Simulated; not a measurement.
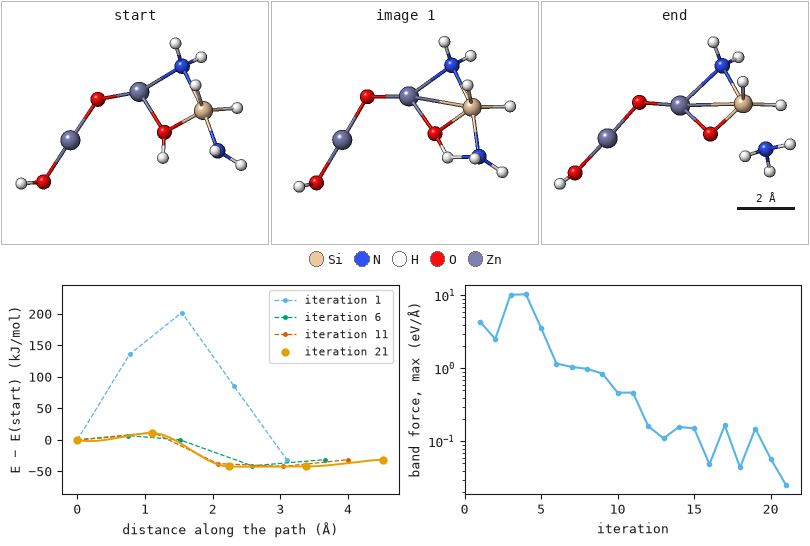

NEB run on Zn₂SiN₂H₈O₃. Images are numbered from 0 (start) to 4 (end). The plot follows the band through its iterations. Style: ball-and-stick. Shown at a tilt.

These are results of RKS PBE-D4/def2-SVP, not measurements. Set-up: 3 movable images; climbing image.

> Did the band converge, and can the barrier be trusted?

The run is converged, with reservations. The band converged in 21 iterations. The largest component of the band force went from 4.4 to 0.025 eV/Å. The climbing image converged on the top of the path. The largest force component is 0.89 eV/Å at the start and 1.16 eV/Å at the end; unless such forces sit on atoms held in place, that end is no minimum, and the barrier measured from it can be far off. The first iteration put the highest image at 202.2 kJ/mol. Forward barrier 10.8 kJ/mol, backward barrier 42.1 kJ/mol, with image 1 at the top; the reaction energy is −31.3 kJ/mol. Image 2 lies below both ends, at −42.2 kJ/mol, so an end isn't at the bottom of its valley.

The run took about 300 s of wall time on a shared GPU.

Hardware used: one NVIDIA H100 GPU, with 5 threads of AMD EPYC 7R13. The host and GPU were shared, and the program was a development build.
